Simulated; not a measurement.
SiH$_{2}$F$_{2}$: nudged elastic band

The run: nudged elastic band of SiH$_{2}$F$_{2}$. Method and program: RKS PBE0-D4/def2-SVP.

It belongs to a series of runs on one base structure; here: band between the two ends.

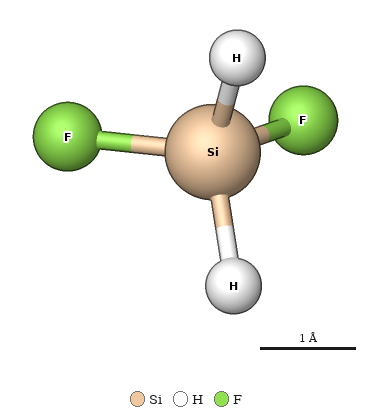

**Figure 1.** The structure as given in the input (ball-and-stick view, seen at a tilt).

## The input
```yaml
crystal:
  periodic: [false, false, false]
  atoms:
    - { symbol: Si, position_ang: [0.210261, 0.021534, 0.201472] }
    - { symbol: H, position_ang: [0.18572, -0.042616, 1.680722] }
    - { symbol: F, position_ang: [1.745562, 0.00193, -0.288306] }
    - { symbol: H, position_ang: [-0.454238, 1.212557, -0.375399] }
    - { symbol: F, position_ang: [-0.505403, -1.299407, -0.382089] }
basis:
  gaussian: { orbitals: def2-SVP }
hamiltonian:
  xc: pbe0
  dispersion: d4
neb:
  order_check: false
  images: 9
  f_tol: 0.05
  max_iterations: 60
  final_atoms:
    - { symbol: Si, position_ang: [-0.78695746, 0.20458615, 0.1793845] }
    - { symbol: H, position_ang: [1.48569139, -0.31374046, 1.51805697] }
    - { symbol: F, position_ang: [1.42189615, 0.12532343, 0.70187741] }
    - { symbol: H, position_ang: [-0.32638301, 1.11711336, -0.97113716] }
    - { symbol: F, position_ang: [-0.61234508, -1.23928447, -0.59178172] }
  initial_path:
    images:
      - { positions_ang: [[0.210261, 0.021534, 0.201472], [0.18572, -0.042616, 1.680722], [1.745562, 0.00193, -0.288306], [-0.454238, 1.212557, -0.375399], [-0.505403, -1.299407, -0.382089]] }
      - { positions_ang: [[0.1682217, 0.01732671, 0.16117226], [0.32560339, -0.03457027, 1.62543296], [1.74306139, 0.00111742, -0.14097005], [-0.50061395, 1.20871439, -0.39728374], [-0.55437053, -1.29859025, -0.41195143]] }
      - { positions_ang: [[0.1261824, 0.01311943, 0.12087251], [0.46548678, -0.02652455, 1.57014393], [1.74056078, 0.00030485, 0.00636589], [-0.5469899, 1.20487178, -0.41916848], [-0.60333806, -1.29777351, -0.44181385]] }
      - { positions_ang: [[0.0841431, 0.00891214, 0.08057277], [0.60537016, -0.01847882, 1.51485489], [1.73806017, -0.00050773, 0.15370184], [-0.59336585, 1.20102917, -0.44105322], [-0.65230559, -1.29695676, -0.47167628]] }
      - { positions_ang: [[0.0421038, 0.00470486, 0.04027303], [0.74525355, -0.0104331, 1.45956586], [1.73555955, -0.0013203, 0.30103779], [-0.63974179, 1.19718655, -0.46293796], [-0.70127312, -1.29614001, -0.50153871]] }
      - { positions_ang: [[6.45e-05, 0.00049757, -2.672e-05], [0.88513694, -0.00238737, 1.40427682], [1.73305894, -0.00213288, 0.44837373], [-0.68611774, 1.19334394, -0.4848227], [-0.75024064, -1.29532327, -0.53140113]] }
      - { positions_ang: [[-0.15733989, 0.04131529, 0.03585553], [1.00524783, -0.06465799, 1.42703285], [1.67082638, 0.02335839, 0.49907447], [-0.61417079, 1.17809783, -0.58208559], [-0.72266153, -1.28411551, -0.54347725]] }
      - { positions_ang: [[-0.31474428, 0.082133, 0.07173777], [1.12535872, -0.12692861, 1.44978888], [1.60859383, 0.04884965, 0.5497752], [-0.54222385, 1.16285171, -0.67934849], [-0.69508242, -1.27290775, -0.55555336]] }
      - { positions_ang: [[-0.47214867, 0.12295072, 0.10762001], [1.24546961, -0.18919922, 1.47254491], [1.54636127, 0.07434091, 0.60047594], [-0.4702769, 1.14760559, -0.77661138], [-0.6675033, -1.26169999, -0.56762948]] }
      - { positions_ang: [[-0.62955307, 0.16376843, 0.14350225], [1.3655805, -0.25146984, 1.49530094], [1.48412871, 0.09983217, 0.65117667], [-0.39832995, 1.13235948, -0.87387427], [-0.63992419, -1.25049223, -0.5797056]] }
      - { positions_ang: [[-0.78695746, 0.20458615, 0.1793845], [1.48569139, -0.31374046, 1.51805697], [1.42189615, 0.12532343, 0.70187741], [-0.32638301, 1.11711336, -0.97113716], [-0.61234508, -1.23928447, -0.59178172]] }
```

Command:
```bash
dft run input.yaml --threads 1 --pin off --max-ram 2048MiB --backend cpu --events-out ev --progress --plain --runs-dir out
```

## The program's output
```
Engine: dft, aarch64-unknown-linux-gnu
Functional definition: PBE0
  parameter a = 0.25
  parameter kappa = 0.804
  parameter beta = 0.06672455060314922
  exchange = (1 - a)*pbe_x(kappa = kappa, mu = beta*pi^2/3) + a*exact_x
  correlation = pbe_c(beta = beta)
553 factors; integrals over basis functions are off by at most 4.0e-4 eV
mean field evaluation 1: about -13329.4302 eV, gradient 3.7e1 eV
mean field evaluation 2: about -13327.0541 eV, gradient 5.5e1 eV
mean field evaluation 4: about -13331.4692 eV, gradient 1.8e-1 eV
mean field evaluation 8: about -13331.4726 eV, gradient 2.9e-3 eV
mean field -13331.47257043 eV, -489.9225805666 hartree, gradient 5.8e-5 eV, S^2 0.000000; 0 other end points of the search recorded, 0 dependent functions left out
the calculation of the forces begins
reference -13331.47258868 eV, -489.9225812373 hartree; 17, 17 occupied and 39, 39 virtual orbitals, 553 factors
555 factors; integrals over basis functions are off by at most 9.5e-4 eV
mean field evaluation 16: about -13328.2395 eV, gradient 2.0e0 eV
mean field -13328.25076245 eV, -489.8041813072 hartree, gradient 9.0e-6 eV, S^2 0.000000; 0 other end points of the search recorded, 0 dependent functions left out
[... from here on the field's lines of each further geometry are left out, up to the last ...]
NEB iter   1: max|band force component| = 7.176e0 eV/Å  barrier→ = 4.8896 eV  barrier← = 1.6690 eV  Δτ_max = 0.1899 Å  (250 SCF iters)
NEB iter   2: max|band force component| = 2.619e0 eV/Å  barrier→ = 3.7351 eV  barrier← = 0.5144 eV  Δτ_max = 0.1919 Å  (253 SCF iters)
NEB iter   3: max|band force component| = 1.648e0 eV/Å  barrier→ = 3.7682 eV  barrier← = 0.5476 eV  Δτ_max = 0.1468 Å  (248 SCF iters)
NEB iter   4: max|band force component| = 3.817e0 eV/Å  barrier→ = 3.6527 eV  barrier← = 0.4320 eV  Δτ_max = 0.0709 Å  (237 SCF iters)
NEB iter   5: max|band force component| = 8.689e-1 eV/Å  barrier→ = 3.6374 eV  barrier← = 0.4168 eV  Δτ_max = 0.0569 Å  (232 SCF iters)
NEB iter   6: max|band force component| = 7.672e-1 eV/Å  barrier→ = 3.6275 eV  barrier← = 0.4069 eV  CI = image 6  Δτ_max = 0.0971 Å  (226 SCF iters)
NEB iter   7: max|band force component| = 3.961e-1 eV/Å  barrier→ = 3.6871 eV  barrier← = 0.4665 eV  CI = image 6  Δτ_max = 0.0387 Å  (234 SCF iters)
NEB iter   8: max|band force component| = 8.615e-2 eV/Å  barrier→ = 3.6829 eV  barrier← = 0.4622 eV  CI = image 6  Δτ_max = 0.0108 Å  (222 SCF iters)
the calculation of the forces begins
reference -13328.24335614 eV, -489.8039091302 hartree; 17, 17 occupied and 39, 39 virtual orbitals, 555 factors
555 factors; integrals over basis functions are off by at most 1.1e-3 eV
mean field evaluation 736: about -13327.7896 eV, gradient 2.3e-3 eV
mean field -13327.78958015 eV, -489.7872331702 hartree, gradient 7.0e-6 eV, S^2 0.000000; 1 other end points of the search recorded, 0 dependent functions left out
the calculation of the forces begins
reference -13327.78959920 eV, -489.7872338703 hartree; 17, 17 occupied and 39, 39 virtual orbitals, 555 factors
NEB iter   9: max|band force component| = 2.149e-2 eV/Å  barrier→ = 3.6824 eV  barrier← = 0.4617 eV  CI = image 6  Δτ_max = 0.0000 Å  (418 SCF iters)
```

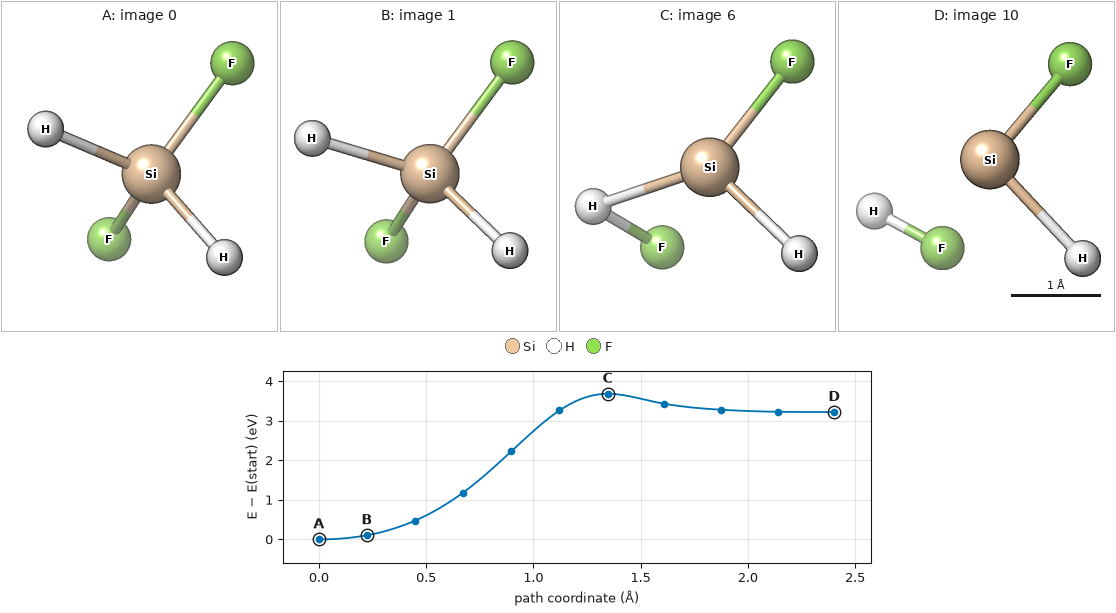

**Figure 2.** Images of the last band (counted from 0; ball-and-stick, seen at a tilt) above the energy along the path; the line is a cubic interpolation that uses the forces. The highest image is number 6, 3.682 eV above the start and 0.462 eV above the end (the climbing image); the end lies 3.221 eV above the start. The path is 2.40 Å long. The band converged in 9 iterations.

```
Total energy: -13327.83731455 eV, -489.7889873770 hartree
Atom 0 at    -0.305937     0.031944     0.315698 Å, force     0.010029     0.006735    -0.010313 eV/Å
Atom 1 at     0.983898    -0.056501     1.364823 Å, force     0.001819     0.003209    -0.001225 eV/Å
Atom 2 at     1.630943     0.019991     0.411092 Å, force    -0.003136    -0.001064     0.006360 eV/Å
Atom 3 at    -0.525933     1.170826    -0.646575 Å, force    -0.002626     0.001641     0.007422 eV/Å
Atom 4 at    -0.601069    -1.272262    -0.608638 Å, force    -0.006086    -0.010522    -0.002244 eV/Å
Dipole moment:    -0.081003     0.220527     0.210541 e Å
this run last wrote the band of iteration 9 to [file]
```

## The last band as extended XYZ (Å, eV, eV/Å)
```
5
Properties=species:S:1:pos:R:3:forces:R:3 image=0 energy=-13331.51967
Si    0.2103    0.0215    0.2015   -0.0001  -0.0028  -0.0011
H     0.1857   -0.0426    1.6807    0.0004  -0.0003  -0.0055
F     1.7456    0.0019   -0.2883   -0.0057   0.0008   0.0021
H    -0.4542    1.2126   -0.3754    0.0026  -0.0046   0.0013
F    -0.5054   -1.2994   -0.3821    0.0028   0.0070   0.0032
5
Properties=species:S:1:pos:R:3:forces:R:3 image=1 energy=-13331.41447
Si    0.1783    0.0249    0.2059    0.2567   0.0000  -0.0384
H     0.3251   -0.0572    1.6754   -0.6590   0.0273   0.1161
F     1.7432    0.0130   -0.1706    0.1290  -0.0241  -0.5566
H    -0.5013    1.1747   -0.4467    0.1113   0.0552   0.2747
F    -0.5635   -1.2615   -0.4276    0.1620  -0.0585   0.2042
5
Properties=species:S:1:pos:R:3:forces:R:3 image=2 energy=-13331.04454
Si    0.1217    0.0253    0.2157    0.8411   0.0017  -0.2111
H     0.4777   -0.0644    1.6480   -1.5171   0.0025   0.5407
F     1.7133    0.0214   -0.0510    0.3859  -0.0050  -1.2729
H    -0.5312    1.1621   -0.5042    0.0941  -0.0112   0.5187
F    -0.5996   -1.2504   -0.4722    0.1959   0.0120   0.4245
5
Properties=species:S:1:pos:R:3:forces:R:3 image=3 energy=-13330.33441
Si    0.0439    0.0247    0.2368    1.8335  -0.0230  -0.5460
H     0.6279   -0.0676    1.5948   -2.3513  -0.0560   1.3078
F     1.6749    0.0277    0.0637    0.4347   0.0577  -2.0262
H    -0.5479    1.1626   -0.5463   -0.0292  -0.0789   0.6803
F    -0.6170   -1.2534   -0.5126    0.1122   0.1002   0.5841
5
Properties=species:S:1:pos:R:3:forces:R:3 image=4 energy=-13329.29171
Si   -0.0576    0.0244    0.2688    2.7159  -0.0501  -0.7194
H     0.7641   -0.0690    1.5196   -2.7042  -0.1151   1.8972
F     1.6493    0.0324    0.1736    0.1741   0.1297  -2.4273
H    -0.5553    1.1668   -0.5760   -0.1609  -0.0775   0.6669
F    -0.6187   -1.2606   -0.5496   -0.0249   0.1130   0.5826
5
Properties=species:S:1:pos:R:3:forces:R:3 image=5 energy=-13328.25842
Si   -0.1775    0.0235    0.3010    2.0675  -0.0335  -0.3929
H     0.8841   -0.0681    1.4355   -1.9280  -0.1033   1.3535
F     1.6402    0.0362    0.2827    0.0787   0.1202  -1.7191
H    -0.5568    1.1699   -0.5979   -0.1474  -0.0344   0.4067
F    -0.6080   -1.2675   -0.5848   -0.0708   0.0510   0.3518
5
Properties=species:S:1:pos:R:3:forces:R:3 image=6 energy=-13327.83729
Si   -0.3059    0.0319    0.3157    0.0100   0.0067  -0.0103
H     0.9839   -0.0565    1.3648    0.0018   0.0032  -0.0012
F     1.6309    0.0200    0.4111   -0.0031  -0.0011   0.0064
H    -0.5259    1.1708   -0.6466   -0.0026   0.0016   0.0074
F    -0.6011   -1.2723   -0.6086   -0.0061  -0.0105  -0.0022
5
Properties=species:S:1:pos:R:3:forces:R:3 image=7 energy=-13328.08991
Si   -0.4841    0.0503    0.3093   -0.6602   0.0265   0.0111
H     1.1229   -0.0544    1.3662    0.6148  -0.0240  -0.0450
F     1.6211    0.0055    0.5290    0.0019   0.0070   0.3155
H    -0.4775    1.1632   -0.7259    0.0398  -0.0184  -0.1544
F    -0.6005   -1.2706   -0.6421    0.0036   0.0089  -0.1272
5
Properties=species:S:1:pos:R:3:forces:R:3 image=8 energy=-13328.24032
Si   -0.6240    0.0896    0.2673   -0.1839   0.0129  -0.0268
H     1.2799   -0.0821    1.4729    0.2223  -0.0358   0.1097
F     1.5738   -0.0086    0.5864   -0.0325   0.0275   0.0303
H    -0.4148    1.1486   -0.8196    0.0063  -0.0200  -0.0655
F    -0.6330   -1.2534   -0.6706   -0.0122   0.0154  -0.0478
5
Properties=species:S:1:pos:R:3:forces:R:3 image=9 energy=-13328.29160
Si   -0.7296    0.1361    0.2152   -0.0390   0.0018  -0.0095
H     1.4438   -0.1518    1.5522    0.0568  -0.0220   0.0225
F     1.4835    0.0204    0.6396   -0.0230   0.0183   0.0085
H    -0.3610    1.1320   -0.8965    0.0051  -0.0052  -0.0186
F    -0.6548   -1.2427   -0.6741    0.0001   0.0071  -0.0028
5
Properties=species:S:1:pos:R:3:forces:R:3 image=10 energy=-13328.29901
Si   -0.7870    0.2046    0.1794    0.0086  -0.0322  -0.0132
H     1.4857   -0.3137    1.5181    0.0044   0.0001  -0.0167
F     1.4219    0.1253    0.7019   -0.0058   0.0036   0.0207
H    -0.3264    1.1171   -0.9711    0.0018  -0.0013  -0.0055
F    -0.6123   -1.2393   -0.5918   -0.0091   0.0296   0.0148
```

## Summary

- outcome: converged
- highest image above the start: 3.682 eV
- highest image above the end: 0.462 eV
- hardware: 1 thread of Arm Neoverse V2, 24 GiB of memory available, shared host
- wall time: 87 s
- peak memory: 0.1 GiB

## Remarks

Whether the highest image is a saddle point, and of what order, was not checked.
